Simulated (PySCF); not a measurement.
# C₄H₈BP: core binding energies at several levels of theory, part 3 of 4

PySCF 2.14.0. Atoms count from 0.

## 7. Core holes by ΔSCF: HF, X2C

Job settings and geometry (Å):

```
{"job": {"kind": "xps", "xc": "HF"}, "charge": 0, "multiplicity": 1}
C      2.195879     1.321540     0.813808
C      1.773089     0.216520     0.531702
C      1.278692    -1.084808     0.228952
C      0.228002    -1.327215    -0.586500
B     -0.639403    -0.242569    -1.381018
P     -1.637427     0.724779    -0.022089
H      2.586284     2.294319     1.047253
H      1.813319    -1.913581     0.710035
H     -0.033356    -2.387065    -0.701145
H     -0.000114     0.658586    -1.906093
H     -1.513269    -0.691829    -2.107127
H     -0.872702     1.359701     0.983830
H     -2.470565     1.790543    -0.443078
H     -2.550298    -0.013250     0.771015
```

With the program's defaults for keys left out, this is: delta-SCF UKS HF, pcX-2 on the ionised atom, pcseg-1 elsewhere, spin-free X2C.

The log of the run:

```text
ground state, core basis on atom 0 (C), 159 functions
  cycle   1  E = -522.10142019  |g| = 4.53e-01
  cycle   2  E = -522.18343269  |g| = 1.45e-01
  cycle   3  E = -522.19074576  |g| = 7.15e-02
  cycle   4  E = -522.19235131  |g| = 2.14e-02
  cycle   5  E = -522.19249027  |g| = 5.12e-03
  cycle   6  E = -522.19250421  |g| = 1.88e-03
  cycle   7  E = -522.19250736  |g| = 1.03e-03
  cycle   8  E = -522.19250827  |g| = 4.28e-04
  E(ground) = -522.19250827 Eh
hole in C 1s of atom 0
  cycle   1  E = -510.96333300  |g| = 1.49e+00
  cycle   2  E = -511.21073520  |g| = 9.68e-01
  cycle   3  E = -511.52907971  |g| = 1.87e-01
  cycle   4  E = -511.54524773  |g| = 5.46e-02
  cycle   5  E = -511.54760887  |g| = 2.72e-02
  cycle   6  E = -511.54941942  |g| = 2.24e-02
  cycle   7  E = -511.55136061  |g| = 1.91e-02
  cycle   8  E = -511.55424274  |g| = 1.38e-02
  cycle   9  E = -511.55598705  |g| = 6.02e-03
  cycle  10  E = -511.55608925  |g| = 4.99e-03
  cycle  11  E = -511.55625091  |g| = 3.77e-03
  cycle  12  E = -511.55639018  |g| = 2.55e-03
  cycle  13  E = -511.55647960  |g| = 1.60e-03
  cycle  14  E = -511.55649211  |g| = 9.65e-04
  cycle  15  E = -511.55649739  |g| = 4.90e-04
  E(ion) = -511.55649739 Eh   <S^2> = 1.1715   hole on atom = 1.000   binding energy = 289.421 eV
ground state, core basis on atom 1 (C), 159 functions
  cycle   1  E = -522.19364134  |g| = 2.69e-02
  cycle   2  E = -522.19371139  |g| = 9.13e-03
  cycle   3  E = -522.19372593  |g| = 5.66e-03
  cycle   4  E = -522.19373360  |g| = 3.81e-04
  E(ground) = -522.19373360 Eh
hole in C 1s of atom 1
  cycle   1  E = -510.95414926  |g| = 1.50e+00
  cycle   2  E = -511.15735663  |g| = 1.00e+00
  cycle   3  E = -511.49292903  |g| = 2.31e-01
  cycle   4  E = -511.51566460  |g| = 5.91e-02
  cycle   5  E = -511.51835532  |g| = 2.89e-02
  cycle   6  E = -511.52038954  |g| = 2.71e-02
  cycle   7  E = -511.52351100  |g| = 2.61e-02
  cycle   8  E = -511.52794343  |g| = 2.46e-02
  cycle   9  E = -511.53508718  |g| = 1.72e-02
  cycle  10  E = -511.53693484  |g| = 1.32e-02
  cycle  11  E = -511.53787725  |g| = 9.64e-03
  cycle  12  E = -511.53861602  |g| = 7.49e-03
  cycle  13  E = -511.53851835  |g| = 6.13e-03
  cycle  14  E = -511.53877756  |g| = 2.27e-03
  cycle  15  E = -511.53879849  |g| = 9.34e-04
  cycle  16  E = -511.53880262  |g| = 2.12e-04
  E(ion) = -511.53880262 Eh   <S^2> = 1.5542   hole on atom = 1.000   binding energy = 289.935 eV
ground state, core basis on atom 2 (C), 159 functions
  cycle   1  E = -522.19087099  |g| = 2.75e-02
  cycle   2  E = -522.19095928  |g| = 4.89e-03
  cycle   3  E = -522.19096649  |g| = 2.22e-03
  cycle   4  E = -522.19096783  |g| = 4.58e-04
  E(ground) = -522.19096783 Eh
hole in C 1s of atom 2
  cycle   1  E = -510.94692856  |g| = 1.50e+00
  cycle   2  E = -511.23623863  |g| = 8.98e-01
  cycle   3  E = -511.51202930  |g| = 1.66e-01
  cycle   4  E = -511.52434762  |g| = 6.31e-02
  cycle   5  E = -511.52676729  |g| = 2.31e-02
  cycle   6  E = -511.52777488  |g| = 1.47e-02
  cycle   7  E = -511.52846661  |g| = 1.02e-02
  cycle   8  E = -511.52898640  |g| = 8.12e-03
  cycle   9  E = -511.52940476  |g| = 6.19e-03
  cycle  10  E = -511.52974148  |g| = 5.29e-03
  cycle  11  E = -511.52995647  |g| = 4.76e-03
  cycle  12  E = -511.53024227  |g| = 4.04e-03
  cycle  13  E = -511.53054945  |g| = 2.99e-03
  cycle  14  E = -511.53069162  |g| = 1.90e-03
  cycle  15  E = -511.53073270  |g| = 1.24e-03
  cycle  16  E = -511.53074506  |g| = 8.02e-04
  cycle  17  E = -511.53074907  |g| = 4.42e-04
  E(ion) = -511.53074907 Eh   <S^2> = 1.0263   hole on atom = 1.000   binding energy = 290.079 eV
ground state, core basis on atom 3 (C), 159 functions
  cycle   1  E = -522.18976376  |g| = 2.58e-02
  cycle   2  E = -522.18982825  |g| = 6.67e-03
  cycle   3  E = -522.18983674  |g| = 4.14e-03
  cycle   4  E = -522.18984087  |g| = 5.64e-04
  cycle   5  E = -522.18984099  |g| = 2.93e-04
  E(ground) = -522.18984099 Eh
hole in C 1s of atom 3
  cycle   1  E = -510.96552110  |g| = 1.50e+00
  cycle   2  E = -511.20910926  |g| = 9.77e-01
  cycle   3  E = -511.54649524  |g| = 1.44e-01
  cycle   4  E = -511.55801143  |g| = 3.93e-02
  cycle   5  E = -511.55977554  |g| = 2.52e-02
  cycle   6  E = -511.56136624  |g| = 2.02e-02
  cycle   7  E = -511.56266652  |g| = 1.73e-02
  cycle   8  E = -511.56443612  |g| = 1.57e-02
  cycle   9  E = -511.56688724  |g| = 1.25e-02
  cycle  10  E = -511.56858766  |g| = 9.70e-03
  cycle  11  E = -511.56918782  |g| = 8.37e-03
  cycle  12  E = -511.56982652  |g| = 6.38e-03
  cycle  13  E = -511.57003930  |g| = 6.05e-03
  cycle  14  E = -511.57041453  |g| = 3.56e-03
  cycle  15  E = -511.57043092  |g| = 3.35e-03
  cycle  16  E = -511.57054148  |g| = 1.68e-03
  cycle  17  E = -511.57055811  |g| = 1.54e-03
  cycle  18  E = -511.57057072  |g| = 5.54e-04
  cycle  19  E = -511.57057217  |g| = 3.19e-04
  E(ion) = -511.57057217 Eh   <S^2> = 1.3336   hole on atom = 1.000   binding energy = 288.965 eV
ground state, core basis on atom 4 (B), 159 functions
  cycle   1  E = -522.18184156  |g| = 2.35e-02
  cycle   2  E = -522.18191722  |g| = 4.48e-03
  cycle   3  E = -522.18192334  |g| = 2.26e-03
  cycle   4  E = -522.18192479  |g| = 4.25e-04
  E(ground) = -522.18192479 Eh
hole in B 1s of atom 4
  cycle   1  E = -514.63490159  |g| = 1.17e+00
  cycle   2  E = -514.93568807  |g| = 5.27e-01
  cycle   3  E = -515.05844404  |g| = 1.02e-01
  cycle   4  E = -515.06394291  |g| = 2.67e-02
  cycle   5  E = -515.06447132  |g| = 1.32e-02
  cycle   6  E = -515.06483781  |g| = 8.12e-03
  cycle   7  E = -515.06506353  |g| = 3.84e-03
  cycle   8  E = -515.06512071  |g| = 2.74e-03
  cycle   9  E = -515.06515043  |g| = 2.67e-03
  cycle  10  E = -515.06515869  |g| = 2.69e-03
  cycle  11  E = -515.06511694  |g| = 2.55e-03
  cycle  12  E = -515.06499360  |g| = 1.99e-03
  cycle  13  E = -515.06491404  |g| = 1.40e-03
  cycle  14  E = -515.06490328  |g| = 1.13e-03
  cycle  15  E = -515.06490445  |g| = 9.38e-04
  cycle  16  E = -515.06491058  |g| = 6.77e-04
  cycle  17  E = -515.06491544  |g| = 3.89e-04
  E(ion) = -515.06491544 Eh   <S^2> = 0.7957   hole on atom = 1.000   binding energy = 193.664 eV
ground state, core basis on atom 5 (P), 170 functions
  cycle   1  E = -522.28582725  |g| = 8.41e-02
  cycle   2  E = -522.28601358  |g| = 7.37e-03
  cycle   3  E = -522.28602383  |g| = 1.86e-03
  cycle   4  E = -522.28602511  |g| = 7.28e-04
  cycle   5  E = -522.28602538  |g| = 2.80e-04
  E(ground) = -522.28602538 Eh
hole in P 1s of atom 5
  cycle   1  E = -442.06056946  |g| = 4.68e+00
  cycle   2  E = -443.03537909  |g| = 1.07e+00
  cycle   3  E = -443.16404381  |g| = 1.14e-01
  cycle   4  E = -443.16846349  |g| = 2.27e-02
  cycle   5  E = -443.16878072  |g| = 6.62e-03
  cycle   6  E = -443.16884680  |g| = 3.88e-03
  cycle   7  E = -443.16886868  |g| = 2.12e-03
  cycle   8  E = -443.16887885  |g| = 1.13e-03
  cycle   9  E = -443.16888238  |g| = 6.24e-04
  cycle  10  E = -443.16888394  |g| = 4.00e-04
  E(ion) = -443.16888394 Eh   <S^2> = 0.7550   hole on atom = 1.000   binding energy = 2152.887 eV
hole in P 2p of atom 5
  cycle   1  E = -516.84497798  |g| = 1.35e+00
  cycle   2  E = -517.16100705  |g| = 4.78e-01
  cycle   3  E = -517.21071921  |g| = 3.45e-02
  cycle   4  E = -517.21156475  |g| = 1.37e-02
  cycle   5  E = -517.21174946  |g| = 6.24e-03
  cycle   6  E = -517.21181602  |g| = 3.74e-03
  cycle   7  E = -517.21183851  |g| = 1.92e-03
  cycle   8  E = -517.21184771  |g| = 1.09e-03
  cycle   9  E = -517.21185173  |g| = 7.10e-04
  cycle  10  E = -517.21185413  |g| = 6.49e-04
  cycle  11  E = -517.21185516  |g| = 6.53e-04
  cycle  12  E = -517.21185380  |g| = 6.33e-04
  cycle  13  E = -517.21184398  |g| = 4.69e-04
  E(ion) = -517.21184398 Eh   <S^2> = 0.7593   hole on atom = 1.002   binding energy = 138.076 eV
  2p3/2 = 137.810 eV   2p1/2 = 138.662 eV
```

It took 69 s on 1 thread of Arm Neoverse N1, shared host; peak memory 0.74 GiB.

The holes in one table. −ε is the ground-state orbital energy:

```tsv
hole	stands for	environment	ΔSCF (eV; 2p as the shell's mean)	−ε (eV)	⟨S²⟩
C1s on C0	C0	terminal alkyne carbon	289.42 (doubtful)	305.6	1.172
C1s on C1	C1	alkyne carbon	289.94 (doubtful)	305.8	1.554
C1s on C2	C2	alkene CH	290.08 (doubtful)	306.0	1.026
C1s on C3	C3	alkene CH	288.97 (doubtful)	305.4	1.334
B1s on B4	B4	boron bonded to C, P, 2 H	193.66	205.4	0.796
P1s on P5	P5	phosphorus bonded to B, 3 H	2152.89	2183.0	0.755
P2p on P5	P5	phosphorus bonded to B, 3 H	138.09	148.1	0.759
```

Doubtful: the ion did not converge, its hole moved, or its ⟨S²⟩ is well above 0.75.

With the spin-orbit splitting: P5 2p3/2 137.81, 2p1/2 138.66 eV. The table gives each 2p level as the mean over the whole 2p shell (two parts 2p3/2, one part 2p1/2), which differs a little from the single hole in the log.

## 8. Core holes by ΔSCF: SCAN, X2C

The job, as its differences from that of step 7:

```diff
@@ -1,2 +1,2 @@
-{"job": {"kind": "xps", "xc": "HF"}, "charge": 0, "multiplicity": 1}
+{"job": {"kind": "xps", "basis": "pcX-1"}, "charge": 0, "multiplicity": 1}
 C      2.195879     1.321540     0.813808
```

With the program's defaults for keys left out, this is: delta-SCF UKS SCAN, pcX-1 on the ionised atom, pcseg-1 elsewhere, spin-free X2C.

The log of the run:

```text
ground state, core basis on atom 0 (C), 138 functions
  cycle   1  E = -523.90838059  |g| = 5.14e-01
  cycle   2  E = -523.81508673  |g| = 7.27e-01
  cycle   3  E = -523.97544623  |g| = 2.70e-01
  cycle   4  E = -523.99643835  |g| = 6.40e-02
  cycle   5  E = -523.99707273  |g| = 4.27e-02
  cycle   6  E = -523.99753931  |g| = 1.09e-02
  cycle   7  E = -523.99757356  |g| = 2.62e-03
  cycle   8  E = -523.99757407  |g| = 7.93e-04
  cycle   9  E = -523.99757614  |g| = 2.53e-04
  E(ground) = -524.02858688 Eh
hole in C 1s of atom 0
  cycle   1  E = -512.76251314  |g| = 1.50e+00
  cycle   2  E = -509.45393308  |g| = 2.39e+00
  cycle   3  E = -512.77313376  |g| = 8.92e-01
  cycle   4  E = -513.18679284  |g| = 5.60e-01
  cycle   5  E = -513.32068328  |g| = 2.36e-01
  cycle   6  E = -513.34670061  |g| = 6.47e-02
  cycle   7  E = -513.34922006  |g| = 2.58e-02
  cycle   8  E = -513.34963945  |g| = 1.14e-02
  cycle   9  E = -513.34978688  |g| = 5.44e-03
  cycle  10  E = -513.34986859  |g| = 4.22e-03
  cycle  11  E = -513.34989964  |g| = 2.01e-03
  cycle  12  E = -513.34990660  |g| = 7.81e-04
  cycle  13  E = -513.34990622  |g| = 3.08e-04
  E(ion) = -513.38043195 Eh   <S^2> = 0.8231   hole on atom = 1.000   binding energy = 289.751 eV
ground state, core basis on atom 1 (C), 138 functions
  cycle   1  E = -523.99564023  |g| = 6.48e-02
  cycle   2  E = -523.98784016  |g| = 1.81e-01
  cycle   3  E = -523.99663142  |g| = 1.08e-02
  cycle   4  E = -523.99666137  |g| = 4.94e-03
  cycle   5  E = -523.99666785  |g| = 1.44e-03
  cycle   6  E = -523.99666796  |g| = 6.07e-04
  cycle   7  E = -523.99666829  |g| = 1.23e-04
  E(ground) = -524.02787166 Eh
hole in C 1s of atom 1
  cycle   1  E = -512.75110958  |g| = 1.51e+00
  cycle   2  E = -509.49809144  |g| = 2.48e+00
  cycle   3  E = -512.68976253  |g| = 8.79e-01
  cycle   4  E = -512.99879853  |g| = 7.57e-01
  cycle   5  E = -513.27697998  |g| = 2.81e-01
  cycle   6  E = -513.30788246  |g| = 1.62e-01
  cycle   7  E = -513.32231777  |g| = 3.83e-02
  cycle   8  E = -513.32329207  |g| = 1.51e-02
  cycle   9  E = -513.32360504  |g| = 8.26e-03
  cycle  10  E = -513.32386878  |g| = 6.32e-03
  cycle  11  E = -513.32407642  |g| = 3.90e-03
  cycle  12  E = -513.32414892  |g| = 2.54e-03
  cycle  13  E = -513.32417332  |g| = 1.70e-03
  cycle  14  E = -513.32418428  |g| = 8.28e-04
  cycle  15  E = -513.32418706  |g| = 6.13e-04
  cycle  16  E = -513.32418692  |g| = 2.79e-04
  E(ion) = -513.35447230 Eh   <S^2> = 0.8848   hole on atom = 1.000   binding energy = 290.438 eV
ground state, core basis on atom 2 (C), 138 functions
  cycle   1  E = -523.99565566  |g| = 4.80e-02
  cycle   2  E = -523.99375594  |g| = 9.58e-02
  cycle   3  E = -523.99601061  |g| = 2.47e-02
  cycle   4  E = -523.99618627  |g| = 5.28e-03
  cycle   5  E = -523.99618833  |g| = 3.26e-03
  cycle   6  E = -523.99619170  |g| = 3.88e-04
  E(ground) = -524.02701709 Eh
hole in C 1s of atom 2
  cycle   1  E = -512.74122780  |g| = 1.51e+00
  cycle   2  E = -511.48918099  |g| = 2.07e+00
  cycle   3  E = -513.03472932  |g| = 7.14e-01
  cycle   4  E = -513.13043305  |g| = 5.63e-01
  cycle   5  E = -513.30996240  |g| = 1.46e-01
  cycle   6  E = -513.32128578  |g| = 5.16e-02
  cycle   7  E = -513.32286587  |g| = 1.92e-02
  cycle   8  E = -513.32310236  |g| = 7.90e-03
  cycle   9  E = -513.32317664  |g| = 3.52e-03
  cycle  10  E = -513.32321597  |g| = 2.58e-03
  cycle  11  E = -513.32324461  |g| = 1.77e-03
  cycle  12  E = -513.32326265  |g| = 9.93e-04
  cycle  13  E = -513.32326835  |g| = 6.16e-04
  cycle  14  E = -513.32327114  |g| = 2.14e-04
  E(ion) = -513.35403398 Eh   <S^2> = 0.7984   hole on atom = 1.000   binding energy = 290.427 eV
ground state, core basis on atom 3 (C), 138 functions
  cycle   1  E = -523.99477610  |g| = 5.43e-02
  cycle   2  E = -523.99157571  |g| = 1.19e-01
  cycle   3  E = -523.99546888  |g| = 9.59e-03
  cycle   4  E = -523.99549314  |g| = 4.84e-03
  cycle   5  E = -523.99549977  |g| = 2.80e-03
  cycle   6  E = -523.99550080  |g| = 4.95e-04
  E(ground) = -524.02610063 Eh
hole in C 1s of atom 3
  cycle   1  E = -512.76363752  |g| = 1.51e+00
  cycle   2  E = -511.25721286  |g| = 2.15e+00
  cycle   3  E = -513.04680783  |g| = 7.22e-01
  cycle   4  E = -513.15173238  |g| = 5.67e-01
  cycle   5  E = -513.32680550  |g| = 2.45e-01
  cycle   6  E = -513.35759692  |g| = 5.32e-02
  cycle   7  E = -513.35956314  |g| = 1.96e-02
  cycle   8  E = -513.35986872  |g| = 1.04e-02
  cycle   9  E = -513.36003845  |g| = 6.12e-03
  cycle  10  E = -513.36020312  |g| = 5.24e-03
  cycle  11  E = -513.36030597  |g| = 3.32e-03
  cycle  12  E = -513.36034593  |g| = 1.58e-03
  cycle  13  E = -513.36035236  |g| = 8.07e-04
  cycle  14  E = -513.36035311  |g| = 4.16e-04
  E(ion) = -513.39001717 Eh   <S^2> = 0.8731   hole on atom = 1.000   binding energy = 289.423 eV
ground state, core basis on atom 4 (B), 138 functions
  cycle   1  E = -523.99344505  |g| = 4.18e-02
  cycle   2  E = -523.99158528  |g| = 8.54e-02
  cycle   3  E = -523.99380569  |g| = 1.26e-02
  cycle   4  E = -523.99383278  |g| = 1.01e-02
  cycle   5  E = -523.99385765  |g| = 2.53e-03
  cycle   6  E = -523.99385745  |g| = 3.19e-04
  E(ground) = -524.02541814 Eh
hole in B 1s of atom 4
  cycle   1  E = -516.43997166  |g| = 1.18e+00
  cycle   2  E = -515.44716093  |g| = 1.66e+00
  cycle   3  E = -516.72409790  |g| = 4.57e-01
  cycle   4  E = -516.74094784  |g| = 4.44e-01
  cycle   5  E = -516.85854692  |g| = 1.19e-01
  cycle   6  E = -516.86340335  |g| = 8.09e-02
  cycle   7  E = -516.86677450  |g| = 2.04e-02
  cycle   8  E = -516.86700356  |g| = 6.21e-03
  cycle   9  E = -516.86704387  |g| = 2.80e-03
  cycle  10  E = -516.86705891  |g| = 2.05e-03
  cycle  11  E = -516.86707152  |g| = 1.60e-03
  cycle  12  E = -516.86708577  |g| = 1.41e-03
  cycle  13  E = -516.86709928  |g| = 1.28e-03
  cycle  14  E = -516.86713808  |g| = 1.08e-03
  cycle  15  E = -516.86714841  |g| = 9.95e-04
  cycle  16  E = -516.86715133  |g| = 8.40e-04
  cycle  17  E = -516.86716547  |g| = 7.13e-04
  cycle  18  E = -516.86716883  |g| = 4.90e-04
  E(ion) = -516.89995878 Eh   <S^2> = 0.7999   hole on atom = 1.000   binding energy = 193.894 eV
ground state, core basis on atom 5 (P), 150 functions
  cycle   1  E = -524.11118796  |g| = 2.13e-01
  cycle   2  E = -524.11121305  |g| = 2.87e-02
  cycle   3  E = -524.11111593  |g| = 3.51e-02
  cycle   4  E = -524.11144493  |g| = 1.05e-02
  cycle   5  E = -524.11146560  |g| = 6.79e-03
  cycle   6  E = -524.11147786  |g| = 5.76e-04
  cycle   7  E = -524.11147637  |g| = 1.65e-04
  E(ground) = -524.11094974 Eh
hole in P 1s of atom 5
  cycle   1  E = -443.89272259  |g| = 4.71e+00
  cycle   2  E = -440.13285310  |g| = 2.82e+00
  cycle   3  E = -419.88498741  |g| = 4.88e+00
  cycle   4  E = -443.81047266  |g| = 1.25e+00
  cycle   5  E = -444.98010758  |g| = 2.77e-01
  cycle   6  E = -444.91770606  |g| = 4.55e-01
  cycle   7  E = -445.02379394  |g| = 1.29e-01
  cycle   8  E = -445.03213981  |g| = 5.23e-02
  cycle   9  E = -445.03356427  |g| = 2.37e-02
  cycle  10  E = -445.03389138  |g| = 3.49e-03
  cycle  11  E = -445.03389748  |g| = 1.69e-03
  cycle  12  E = -445.03389902  |g| = 6.39e-04
  cycle  13  E = -445.03389966  |g| = 3.23e-04
  E(ion) = -445.03509012 Eh   <S^2> = 0.7520   hole on atom = 1.000   binding energy = 2151.764 eV
hole in P 2p of atom 5
  cycle   1  E = -518.62778479  |g| = 1.38e+00
  cycle   2  E = -514.85218646  |g| = 2.13e+00
  cycle   3  E = -517.26524630  |g| = 1.61e+00
  cycle   4  E = -518.89041114  |g| = 3.76e-01
  cycle   5  E = -518.93238328  |g| = 3.27e-01
  cycle   6  E = -518.99187890  |g| = 1.85e-01
  cycle   7  E = -519.00761472  |g| = 8.31e-02
  cycle   8  E = -519.01081594  |g| = 4.04e-02
  cycle   9  E = -519.01167703  |g| = 7.97e-03
  cycle  10  E = -519.01171505  |g| = 1.47e-03
  cycle  11  E = -519.01171787  |g| = 8.89e-04
  cycle  12  E = -519.01171829  |g| = 6.26e-04
  cycle  13  E = -519.01172001  |g| = 5.77e-04
  cycle  14  E = -519.01172077  |g| = 5.77e-04
  cycle  15  E = -519.01172167  |g| = 5.75e-04
  cycle  16  E = -519.01171646  |g| = 5.35e-04
  cycle  17  E = -519.01170640  |g| = 5.68e-04
  cycle  18  E = -519.01170637  |g| = 5.00e-04
  cycle  19  E = -519.01170484  |g| = 5.09e-04
  cycle  20  E = -519.01170385  |g| = 4.23e-04
  E(ion) = -519.02192441 Eh   <S^2> = 0.7543   hole on atom = 1.002   binding energy = 138.479 eV
  2p3/2 = 138.254 eV   2p1/2 = 139.141 eV
```

It took 83 s on 1 thread of Arm Neoverse N1, shared host; peak memory 0.53 GiB.

The holes in one table. −ε is the ground-state orbital energy:

```tsv
hole	stands for	environment	ΔSCF (eV; 2p as the shell's mean)	−ε (eV)	⟨S²⟩
C1s on C0	C0	terminal alkyne carbon	289.75	273.3	0.823
C1s on C1	C1	alkyne carbon	290.44 (doubtful)	273.6	0.885
C1s on C2	C2	alkene CH	290.43	273.9	0.798
C1s on C3	C3	alkene CH	289.42 (doubtful)	273.3	0.873
B1s on B4	B4	boron bonded to C, P, 2 H	193.89	178.6	0.800
P1s on P5	P5	phosphorus bonded to B, 3 H	2151.76	2094.4	0.752
P2p on P5	P5	phosphorus bonded to B, 3 H	138.55	127.4	0.754
```

Doubtful: the ion did not converge, its hole moved, or its ⟨S²⟩ is well above 0.75.

With the spin-orbit splitting: P5 2p3/2 138.25, 2p1/2 139.14 eV. The table gives each 2p level as the mean over the whole 2p shell (two parts 2p3/2, one part 2p1/2), which differs a little from the single hole in the log.

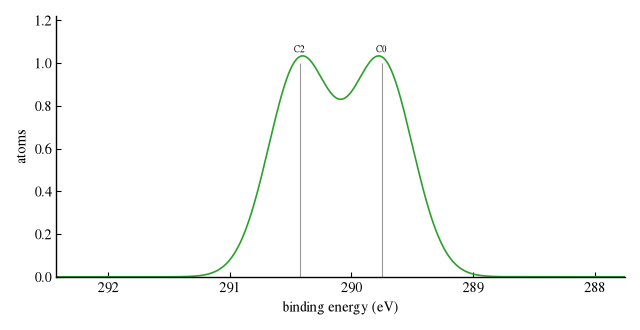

The C1s photoelectron lines, weighted by the number of atoms. Only 2 of the 4 C atoms are covered by sound results. Lines are broadened to a width of 0.60 eV (Gaussian).

(Part 3 of 4 ends here.)
